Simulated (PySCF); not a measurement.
# CH5MoNO2: energy and gradient calculation

- system: CH5MoNO2, SMILES [CH3][Mo]([NH2])(=[O])=[O]
- method: HF/3-21G, RHF (PySCF 2.14.0)

The geometry comes from this level: PBE0-D4/def2-TZVP. Figures and captions count atoms from 1; the log counts them from 0 in places.

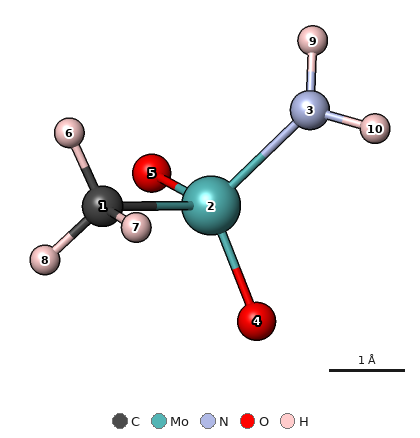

The structure (ball-and-stick view, seen at a tilt; atoms are numbered from 1 in the order of the input). Sticks mark near contacts.

The input (job.py):
```python
# [CH3][Mo]([NH2])(=[O])=[O]
import pyscf.grad
from pyscf import gto

system = gto.M(
    atom='input.xyz',
    verbose=3,
    basis='3-21g',
    charge=0,
    max_memory=1860,
    spin=0,
)

mf = system.RHF()
mf.conv_tol = 1e-10
mf.kernel()
if not mf.converged:
    mf = mf.newton().run(mf.mo_coeff, mf.mo_occ)

e_tot = mf.e_tot
print('Final energy', e_tot)
grad = mf.Gradients().kernel()
dip = mf.dip_moment()
pop, q = mf.mulliken_pop()
```

File input.xyz:
```
10
CH5MoNO2
C     -1.528500    -0.243900     0.009000
Mo     0.398300     0.375600    -0.579400
N      1.623400    -0.195800     0.787900
O      0.693400    -0.377800    -2.052500
O      0.323900     2.049800    -0.706800
H     -1.789100     0.216700     0.964800
H     -1.553800    -1.331800     0.105300
H     -2.253600     0.065800    -0.747500
H      1.974700     0.416400     1.510900
H      2.194400    -1.026000     0.711400
```

Hardware: 1 thread of Intel Xeon @ 2.50GHz (Skylake/Cascade Lake), 189 GiB of memory available, shared host.

Launched with:
```bash
OMP_NUM_THREADS=1 python job.py
```

The program's output:
```
converged SCF energy = -4200.13589365207
Final energy -4200.135893652069
--------------- RHF gradients ---------------
         x                y                z
0 C     0.0176351708     0.0048891220    -0.0040717565
1 Mo    -0.0118383425     0.0017772847    -0.0064454802
2 N    -0.0063315021    -0.0008159973    -0.0001151304
3 O     0.0001364443     0.0027774937     0.0067499753
4 O     0.0016279696    -0.0069939248     0.0013347619
5 H    -0.0021460617     0.0019155654     0.0045044987
6 H    -0.0010682521    -0.0051573420     0.0005436615
7 H    -0.0040173172     0.0011287015    -0.0031351116
8 H     0.0027937174     0.0014655471     0.0009791674
9 H     0.0032081736    -0.0009864503    -0.0003445861
----------------------------------------------
Dipole moment(X, Y, Z, Debye):  0.86685, -1.91603,  3.69458
 ** Mulliken pop  **
pop of  0 C 1s            1.98803
pop of  0 C 2s            0.34164
pop of  0 C 3s            1.22578
pop of  0 C 2px           0.50228
pop of  0 C 2py           0.53717
pop of  0 C 2pz           0.53760
pop of  0 C 3px           0.63781
pop of  0 C 3py           0.59476
pop of  0 C 3pz           0.59904
pop of  1 Mo 1s           1.99995
pop of  1 Mo 2s           1.99986
pop of  1 Mo 3s           1.99827
pop of  1 Mo 4s           2.00581
pop of  1 Mo 5s           0.21322
pop of  1 Mo 6s           0.02429
pop of  1 Mo 2px          1.99974
pop of  1 Mo 2py          1.99945
pop of  1 Mo 2pz          1.99954
pop of  1 Mo 3px          2.00089
pop of  1 Mo 3py          2.00196
pop of  1 Mo 3pz          2.00162
pop of  1 Mo 4px          1.99354
pop of  1 Mo 4py          1.97910
pop of  1 Mo 4pz          1.98459
pop of  1 Mo 5px          0.27141
pop of  1 Mo 5py          0.09518
pop of  1 Mo 5pz          0.12347
pop of  1 Mo 6px          0.01497
pop of  1 Mo 6py          0.02084
pop of  1 Mo 6pz          0.01957
pop of  1 Mo 3dxy         1.96036
pop of  1 Mo 3dyz         1.96019
pop of  1 Mo 3dz^2        1.96162
pop of  1 Mo 3dxz         1.96073
pop of  1 Mo 3dx2-y2      1.96290
pop of  1 Mo 4dxy         0.42163
pop of  1 Mo 4dyz         0.42203
pop of  1 Mo 4dz^2        0.49013
pop of  1 Mo 4dxz         0.44565
pop of  1 Mo 4dx2-y2      0.55300
pop of  1 Mo 5dxy         0.37891
pop of  1 Mo 5dyz         0.31349
pop of  1 Mo 5dz^2        0.28183
pop of  1 Mo 5dxz         0.33140
pop of  1 Mo 5dx2-y2      0.28383
pop of  2 N 1s            1.98722
pop of  2 N 2s            0.36206
pop of  2 N 3s            1.34822
pop of  2 N 2px           0.62870
pop of  2 N 2py           0.57174
pop of  2 N 2pz           0.59418
pop of  2 N 3px           0.90324
pop of  2 N 3py           0.75421
pop of  2 N 3pz           0.83540
pop of  3 O 1s            1.98687
pop of  3 O 2s            0.44008
pop of  3 O 3s            1.54592
pop of  3 O 2px           0.60584
pop of  3 O 2py           0.68705
pop of  3 O 2pz           0.70037
pop of  3 O 3px           0.83339
pop of  3 O 3py           0.88650
pop of  3 O 3pz           0.85002
pop of  4 O 1s            1.98687
pop of  4 O 2s            0.44008
pop of  4 O 3s            1.54592
pop of  4 O 2px           0.59818
pop of  4 O 2py           0.67069
pop of  4 O 2pz           0.72439
pop of  4 O 3px           0.82818
pop of  4 O 3py           0.80441
pop of  4 O 3pz           0.93733
pop of  5 H 1s            0.45509
pop of  5 H 2s            0.29519
pop of  6 H 1s            0.45513
pop of  6 H 2s            0.29511
pop of  7 H 1s            0.45284
pop of  7 H 2s            0.28638
pop of  8 H 1s            0.43361
pop of  8 H 2s            0.19844
pop of  9 H 1s            0.43355
pop of  9 H 2s            0.19851
 ** Mulliken atomic charges  **
charge of    0C =     -0.96410
charge of    1Mo =      1.52504
charge of    2N =     -0.98498
charge of    3O =     -0.53604
charge of    4O =     -0.53605
charge of    5H =      0.24972
charge of    6H =      0.24976
charge of    7H =      0.26078
charge of    8H =      0.36794
charge of    9H =      0.36793
```

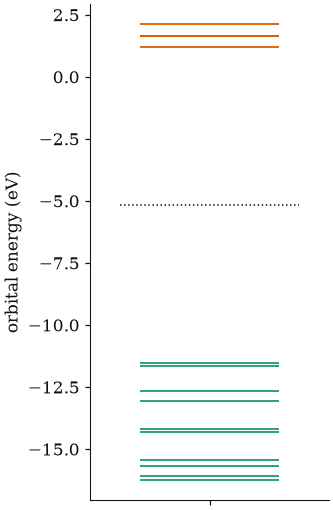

Orbital energies near the frontier; the dotted line parts filled from empty levels, and levels within 0.02 eV of each other stand side by side. Highest filled −11.53 eV, lowest empty 1.19 eV, 12.72 eV apart.

Results in brief:

| quantity | value |
| --- | --- |
| outcome | converged |
| total energy | −4200.135894 hartree |
| basis functions | 82 |
| largest force | 0.964 eV/Å |
| HOMO | −11.53 eV |
| LUMO | 1.19 eV |
| dipole moment | 4.25 D |
| wall time | 16 s |
| peak memory | 0.16 GiB |

Remarks:

The record of the run, not the program, notes: no relativistic term for heavy atoms.
